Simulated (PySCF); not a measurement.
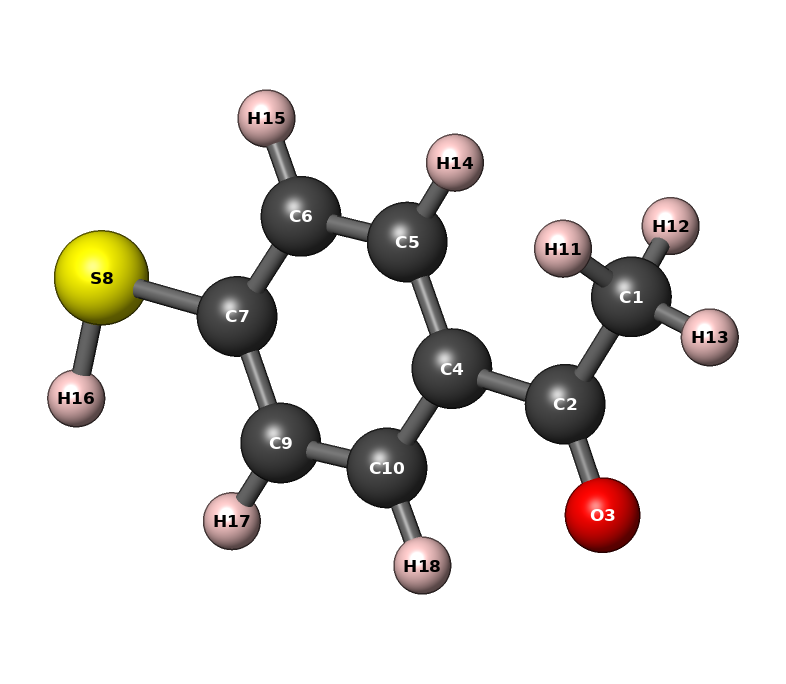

Every bond is drawn as one stick. Computed geometry: GFN2-xTB optimisation. No frequency run is at hand to confirm it as a minimum. Level of theory: PBE0/pcSseg-1 (PySCF 2.14.0).

Which bond between heavy atoms has the highest Mayer bond order?

Answer. C2–O3, 1.99, at a length of 1.212 Å.

Which bond between heavy atoms has the lowest Mayer bond order?

Answer. C2–C4, 0.95, at 1.483 Å.

List the Mayer bond orders of C1–C2, C2–O3, C2–C4, C4–C5, C4–C10, C5–C6, C6–C7, C7–S8, C7–C9, C9–C10 (bonds between heavy atoms, one of each equivalent set). Atoms whose distances differ by more than 0.02 Å in this geometry are listed apart.

```csv
bond,Mayer order,length (Å)
C1–C2,1.06,1.510
C2–O3,1.99,1.212
C2–C4,0.95,1.483
C4–C5,1.35,1.396
C4–C10,1.40,1.397
C5–C6,1.48,1.379
C6–C7,1.36,1.392
C7–S8,1.12,1.761
C7–C9,1.33,1.391
C9–C10,1.47,1.377
```

The PBE0/pcSseg-1 NMR shielding run behind this (18 atoms in its input) took 50 s of wall time on one thread of Arm Neoverse V1, with a peak memory of 0.96 GiB. The host was shared, so the time is rough.
